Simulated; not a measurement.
## Band-structure calculation of TaFeN2

TaFeN2 (P-3m1, 4 atoms in the cell), computed with DFT PBE, scalar-relativistic, plane waves, PAW, spin-polarised.

The structure was made by a generator, so it may or may not be a known phase. Figures and captions count atoms from 1; the log counts them from 0 in places.

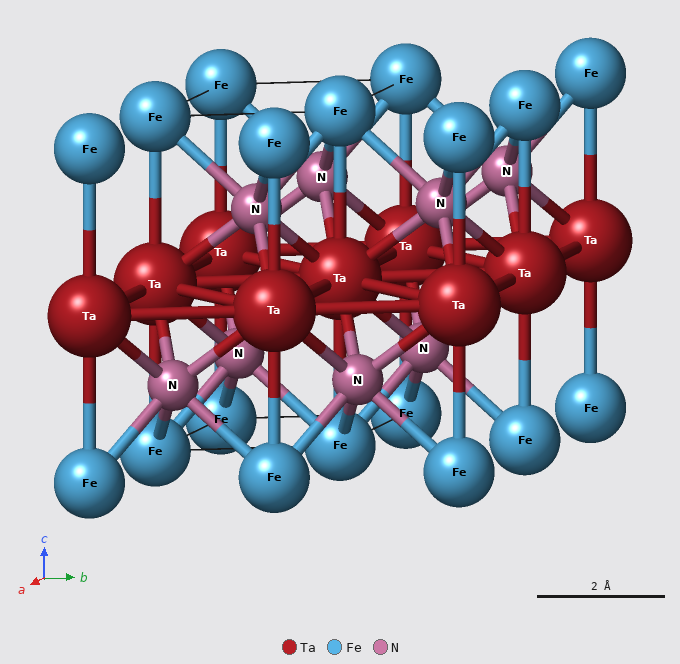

Fig. 1: The structure (ball-and-stick view of the cell of the calculation, repeated 2 × 2 × 1, seen slightly off an axis). An atom can appear more than once, as a periodic image.

### Summary

```json
{"quantity": "outcome", "value": "converged"}
{"quantity": "space group (tolerance 0.01 Å)", "value": "P-3m1 (164)"}
{"quantity": "electrons treated", "value": "39"}
{"quantity": "free energy", "value": "−15182.4354 eV"}
{"quantity": "Fermi energy", "value": "17.584 eV"}
{"quantity": "gap on the k-point mesh", "value": "none (metallic)"}
{"quantity": "net moment of the cell", "value": "−2.96 μB"}
{"quantity": "integrated absolute moment", "value": "3.21 μB"}
{"quantity": "pressure", "value": "0.01 GPa"}
{"quantity": "largest force (length of the vector)", "value": "under 0.001 eV/Å"}
{"quantity": "hardware", "value": "1 thread of Arm Neoverse N1, 54 GiB of memory available, shared host"}
{"quantity": "wall time", "value": "3.5 min"}
{"quantity": "peak memory", "value": "0.79 GiB"}
```

The program warns: the state was not tested for a lower one. Spin–orbit coupling is left out, which matters for Ta.

### The input
```yaml
crystal:
  lattice:
    - [2.964726302, 0.0, 0.0]
    - [-1.482363151, 2.5675282928, 0.0]
    - [0.0, 0.0, 5.3805719971]
  atoms:
    - { symbol: Ta, position: [0.0, 0.0, 0.5] }
    - { symbol: Fe, position: [0.0, 0.0, 0.0], spin: -3.04 }
    - { symbol: "N", position: [0.3333333333, 0.6666666667, 0.7451306539] }
    - { symbol: "N", position: [0.6666666667, 0.3333333333, 0.2548693461] }
basis:
  ecutwfc: 420
kpoints:
  mp_grid: { grid: [18, 18, 10] }
  band_path:
    path:
      - [[0.0, 0.0, 0.0], [0.5, 0.0, 0.0], [0.33333333, 0.33333333, 0.0], [0.0, 0.0, 0.0], [0.0, 0.0, 0.5], [0.5, 0.0, 0.5], [0.33333333, 0.33333333, 0.5], [0.0, 0.0, 0.5]]
      - [[0.5, 0.0, 0.5], [0.5, 0.0, 0.0]]
      - [[0.33333333, 0.33333333, 0.5], [0.33333333, 0.33333333, 0.0]]
    npoints: 14
hamiltonian:
  xc: pbe
scf:
  occupations: { method: gaussian, width: 0.1 }
  n_extra_bands: 10
output:
  forces: true
  stress: true
  eigenvalues: true
  populations: true
  dos: { projected: true, de: 0.02, nscf_kmesh: { grid: [22, 22, 12] } }
  bader: true
  write_density: true
  write_potential: true
  elf: true
  volumetric_format: npy
magnetization:
  spin_polarized: true
checkpoint:
  read: start.run
  write: ck
  compress: false
  write_wavefunctions: false
  write_every: 100000
```

Command:
```bash
dft run input.yaml --threads 1 --pin off --max-ram 2560MiB --backend cpu --events-out ev --progress --plain --runs-dir out
```

### What the program printed
```
Warning: checkpoint.read: spin seed differs: saved 522da3a24043…, current 5d6936efbda2…; the loaded state replaces the seed-built initial guess (but the starting_ns of a DFT+U solve that opens without the state's occupation matrices), so the run may converge into the producing seed's basin, or, where the symmetry group that follows from this deck's starting moments and starting_ns does not hold the saved magnetisation, lose that magnetisation at its first build. Where atoms have moved since the state was saved, this difference can also decide whether moments are moved with them. A self-consistent run of this deck without the state starts from its starting moments and, under a DFT+U term, its starting_ns
scf.n_extra_bands = 10 over 20 filled bands (N_el = 39.0): the run solves 30 bands
Engine: dft, aarch64-unknown-linux-gnu
Pseudopotentials: kind: paw
Pseudopotential: Ta, paw, valence charge 13, recommended cutoff 420 eV (normal), Ta.paw
Pseudopotential: Fe, paw, valence charge 16, recommended cutoff 420 eV (normal), Fe.paw
Pseudopotential: N, paw, valence charge 5, recommended cutoff 420 eV (normal), N.paw
Functional definition: PBE
  parameter kappa = 0.804
  parameter beta = 0.06672455060314922
  exchange = pbe_x(kappa = kappa, mu = beta*pi^2/3)
  correlation = pbe_c(beta = beta)
Crystal: 4 atoms, lattice volume = 40.957 Å³
Basis set: ecut = 420 eV, 785 PW (Γ), exchange–correlation on 40×40×72 points (8 copies of the dense FFT grid, shifted against one another)
Bands: 30, of which v1, the nominal top of the filled ones, is band 20 counted from 1 (19 counted from 0)
Symmetry: 12 space group operations
Space group: P-3m1 (ITA 164), of the structure as read, at distance tolerance 3.4e-5 Å
Magnetic group: BNS 164.85 (UNI 1315), of the structure as read, at distance tolerance 3.4e-5 Å
k-points: 330 of 3240
Non-local potential: Ta, projectors of the file, l = 0: 3, l = 1: 2, l = 2: 2, l = 3: 1
Non-local potential: Fe, projectors of the file, l = 0: 3, l = 1: 2, l = 2: 3, l = 3: 1
Non-local potential: N, projectors of the file, l = 0: 2, l = 1: 2, l = 2: 1
PAW form: soft (Blöchl's): semilocal exchange-correlation on the pseudo side does not see the compensation charge
PAW one-centre angular grid: Ta, 590 points (default); XC on 64 Gauss nodes
PAW one-centre angular grid: Fe, 590 points (default); XC on 64 Gauss nodes
PAW one-centre angular grid: N, 110 points (default); XC on 64 Gauss nodes
Initial density: read from a saved state, or passed on in memory by an earlier SCF of this step, an earlier step, the calling program or the single point that the run made first
Stability of the state it starts from, as read at its close in the collinear treatment: not read negative (Ritz values of 1 − χ₀K, real part plus size of imaginary part, from 0.48 to 0.84, by its mixing steps under the symmetry group of the SCF that read it); its run was given moments
Starting moments: Σ|m| = 3.04 μB on 1 of 4 sites; this step starts from the density that it was given
Initial wavefunctions: pseudopotential atomic-orbital guess
Functional: x = pbe(κ = 0.804, μ = 0.2195149727645171), c = pbe(β = 0.06672455060314922)
iter 1 solved again at ethr=1.30e-7 eV; its pass at ethr=3.10e-3 eV (dr2=5.08e-5 eV) is discarded
SCF iter   1: F=—  HF=-15182.435424 eV  |F-HF|=—  |Δ(HF+E_count)|=         —  Δρ=1.94e-6 (↑1.94e-6 ↓9.38e-7)  dr2=4.10e-9  dr2_m=1.57e-10  M=-2.963 μB ∫|m|=3.207 μB  β_m=0.30  ethr=1.30e-7  ⟨swp⟩=3.1  Hψ=126323  notcnv=0
eigensolver tolerance schedule: the retry pair's looser diagonalisation over-reported the residual by 12367.84 of it (diagonalisation noise at 1.08 of the residual, at the tolerance the schedule requests for it); recorded, not acted on — ethr = c·dr2/N_el stays at c = 1.0e-1
preconditioner: auto → Kerker (q_TF=auto, 2.706 Å⁻¹)  [metal: Δε(μ)=0.001 eV  Ē_g=11.683 eV  σ=0.100 eV  W_gap=0.00  n_scr=10 (ndim 8)  ℏωp=27.8 eV  f_vac=0.000  D(μ)=1.96/eV (n_scr^D=22)]
spin=Collinear: Kerker preconditioning applied to the charge; magnetization (m = ρ↑ − ρ↓) channel mixes plain (no charge-response kernel on spin).
SCF iter   2: F=-15182.435424 eV  HF=-15182.435424 eV  |F-HF|=4.47e-9  |Δ(HF+E_count)|=   2.92e-8  Δρ=2.05e-6 (↑2.05e-6 ↓1.12e-6)  dr2=4.55e-9  dr2_m=1.01e-10  M=-2.963 μB ∫|m|=3.207 μB  ethr=1.05e-11  ⟨swp⟩=10.6  Hψ=116533  notcnv=0
SCF 1 converged in 2 iterations: F = -15182.435424 eV  dr2 = 4.55e-9
  greatest PAW one-centre occupation: 1.003 electrons in one spin orbital (limit 2), on the Fe atom at site 1 (counted from 0), in its partial waves of l = 1
NSCF: frozen V_eff on 129 k-points
NSCF: frozen V_eff on 564 k-points
SCF converged after 2 iterations
Magnetization: -2.9627 μB (18.0186 up, 20.9814 down)
Absolute magnetization: 3.2097 μB (∫|ρ↑−ρ↓|, with the PAW one-centre terms)
Spin contamination: 0.1624 ħ² per cell (⟨S²⟩ above its minimum at these occupations)
Per-site moments (μB) at R_I (Å): [(0.04010059759839636, 0.8913702501087047), (-2.7646362166533893, 0.9047253150271963), (-0.07366040113356069, 0.891370250108705), (-0.0736604011335607, 0.8913702501087047)]
Free energy (F): -15182.435424 eV
Harris-Foulkes:  -15182.435424 eV  (|F-HF|=4.47e-9)
Internal energy: -15182.425611 eV  (E = F + TS)
E sigma→0 (E₀):  -15182.430518 eV
Entropy (-TS):   -0.009813 eV (-2.453 meV/atom)
Fermi energy:    17.583649 eV
--- Per-component energies (eV) ---
  E_band       = -292.467937
  E_kinetic    = 972.925252
  E_local      = -3208.607789  (includes V_loc(G=0)·N_el)
  E_nonlocal   = 331.147065
  E_hartree    = 1286.360095
  E_xc         = -455.398669
  E_vxc        = -507.209719  (∫ρ·V_xc dr)
  E_paw        = -10019.949625  (= ΣΔE_a)
  E_vpaw       = -453.447749  (= ΣTr[D̂ρ^β])
  E_aug_tail   = 0.001365  (compensation charges beyond the density's cutoff)
  E_ewald      = -4088.903305
  E_smearing   = -0.009813  (= −TS)
  E_closure    = 0.000000  (closes the sum)
  Σ components = -15182.435424   (vs F -15182.435424, Δ=0.00e0)
--- Forces (eV/Å), atoms counted from 1 ---
  atom   1  Ta     0.00000000     0.00000000     0.00000000
  atom   2  Fe    -0.00000000     0.00000000     0.00000000
  atom   3  N      0.00000000     0.00000000    -0.00000248
  atom   4  N     -0.00000000    -0.00000000     0.00000248
  max |Σ_I F_I| component: 7.40e-17 eV/Å
--- Stress (GPa, compression-positive) ---
        0.024052       0.000000       0.000000
        0.000000       0.024052       0.000000
        0.000000       0.000000      -0.007951
  P = ⅓ Tr σ = 0.0134 GPa (0.134 kbar)
--- Band table (eV; the first three rows and the last of 660) ---
  k-point 0 ↑: bands = ["-68.1101", "-50.9269", "-34.3633", "-34.1601", "-34.1601", "-17.6474", "-17.1238", "-17.1238", "0.5258", "2.9705", "9.0610", "12.7580", "12.7580", "14.8806", "15.0617", "16.0815", "16.0815", "17.2784", "17.2784", "17.4097", "17.4097", "19.7983", "19.7983", "20.2003", "21.7335", "23.6086", "23.6086", "24.1454", "28.2444", "30.9603"]
  k-point 1 ↑: bands = ["-68.1101", "-50.9269", "-34.3632", "-34.1601", "-34.1601", "-17.6484", "-17.1238", "-17.1238", "0.5632", "2.8999", "9.1723", "12.7888", "12.7888", "14.3931", "15.4810", "15.8895", "15.8895", "17.3014", "17.3014", "17.6012", "17.6012", "19.7636", "19.7636", "20.1562", "21.7426", "23.5691", "23.5691", "24.2246", "28.0531", "31.1214"]
  k-point 2 ↑: bands = ["-68.1101", "-50.9269", "-34.3628", "-34.1601", "-34.1601", "-17.6511", "-17.1238", "-17.1238", "0.6705", "2.7093", "9.4854", "12.8764", "12.8764", "13.7517", "15.5042", "15.5042", "15.9471", "17.3636", "17.3636", "17.9772", "17.9772", "19.6750", "19.6750", "19.9145", "21.9255", "23.4615", "23.4615", "24.3738", "27.6266", "31.3915"]
  k-point 329 ↓: bands = ["-71.4198", "-50.8170", "-37.5207", "-37.5207", "-37.4294", "-17.7667", "-17.7667", "-17.3446", "2.7171", "2.7171", "10.9913", "10.9913", "11.7669", "12.0158", "12.0158", "12.5235", "15.2584", "15.2584", "15.6989", "16.7506", "16.7506", "19.6328", "19.6328", "20.2006", "25.0858", "25.0858", "26.0692", "26.8173", "26.8173", "29.4553"]
--- Löwdin populations: 4 sites ---
  site symbol       q [e]    m [muB]
     0     Ta     12.0839     0.0838
     1     Fe     15.0788    -2.8451
     2      N      5.8220    -0.1064
     3      N      5.8220    -0.1064
  spilling = 0.004956 (of n_electrons = 39.000000)
--- Bader charges: 4 sites ---
  site symbol  charge [e]  shift [e]    m [muB]
     0     Ta      2.0203     0.0001     0.0703
     1     Fe      1.0996     0.0037    -2.8795
     2      N     -1.5599     0.0018    -0.0768
     3      N     -1.5599     0.0018    -0.0768
  estimated error of the sums over rays = 7.3e-4 e
```

### File populations.tsv
```
# site	symbol	l	j	q_up	q_dn
# orbitals = lowdin
# n_electrons = 39.000000
# spilling = 0.004956
0	Ta	0_5S	-	0.975177	0.975565
0	Ta	0_6S	-	0.257307	0.258084
0	Ta	1_5P	-	2.992651	2.993812
0	Ta	2_5D	-	1.858716	1.772586
1	Fe	0_3S	-	0.993177	0.992650
1	Fe	0_4S	-	0.233247	0.243694
1	Fe	1_3P	-	2.997502	2.997732
1	Fe	2_3D	-	1.892910	4.727896
2	N	0_2S	-	0.775984	0.801714
2	N	1_2P	-	2.081828	2.162474
3	N	0_2S	-	0.775984	0.801714
3	N	1_2P	-	2.081828	2.162474
```

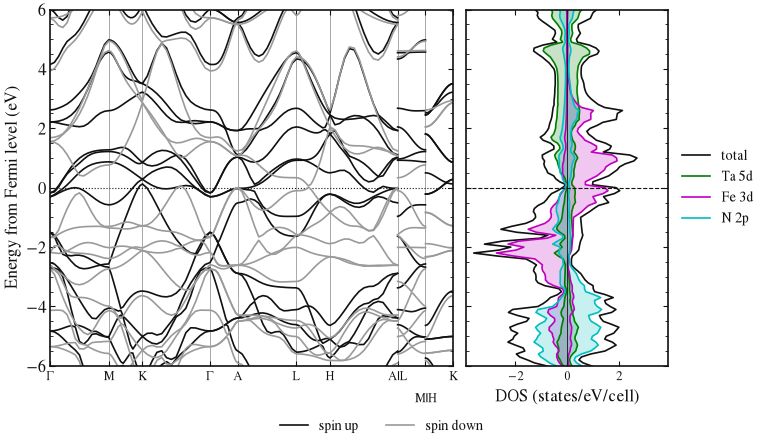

Fig. 2: Band structure along Γ–M–K–Γ–A–L–H–A|L–M|H–K and density of states (projected on Löwdin-orthogonalised atomic shells), with energies from the Fermi level. Bands cross the Fermi level: a metal at this level of theory.

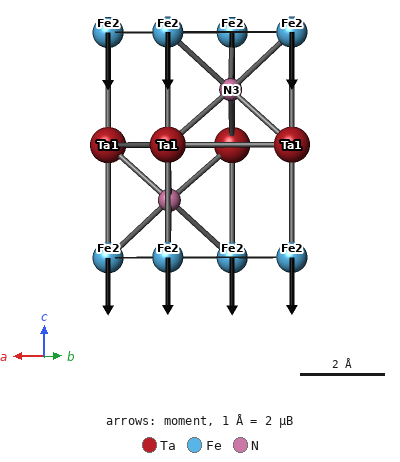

Fig. 3: Magnetic moments of the sites as black arrows (ball-and-stick view of the cell of the calculation, seen at an oblique angle; atoms are numbered from 1 in the order of the input); small moments hardly show. The run is collinear, so the axis drawn is arbitrary. Site moments: Fe2 (−2.76 μB); N3, N4 (−0.07 μB). They are counted near the atoms and needn't add up to the moment of the cell.

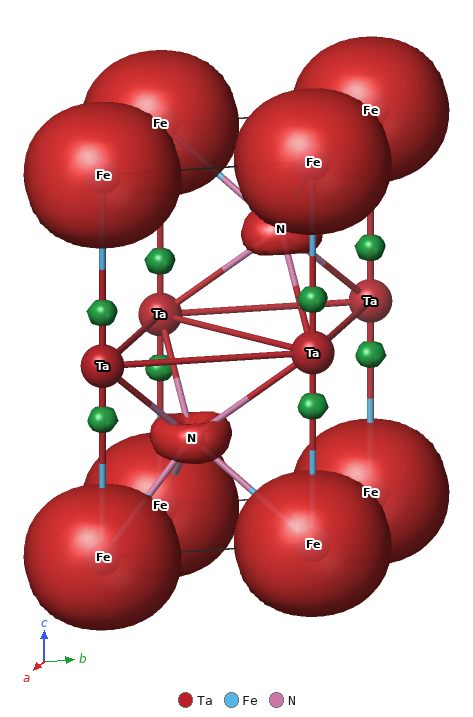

Fig. 4: Isosurfaces of the magnetisation density (up minus down) at +0.05 (green) and −0.05 e/Å³ (red), seen slightly off an axis. Sticks mark near contacts. The outline is the cell set on symmetry axes. The cell of the calculation (4 atoms) carries 3.0 μB net. Core electrons are frozen (PAW), so the fields are smoothed inside the atomic spheres.

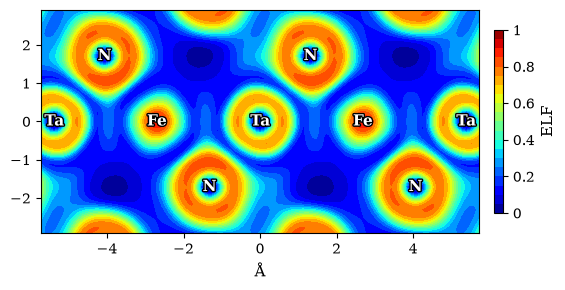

Fig. 5: ELF on the (110) plane of the conventional cell. Atoms in the plane: Ta, Fe and N. Ta–N (2.16 Å): the ELF is about 0.20 at the midpoint (no shared pair; the contact is polar). Fe–N (2.19 Å): the ELF is about 0.20 at the midpoint (no shared pair; the contact is polar). Ta–Fe (2.69 Å): the ELF is about 0.20 at the midpoint; no localised pair between them. The strong features right at Ta and Fe lie inside the PAW spheres (semicore, d or f shells) and say nothing about bonding.
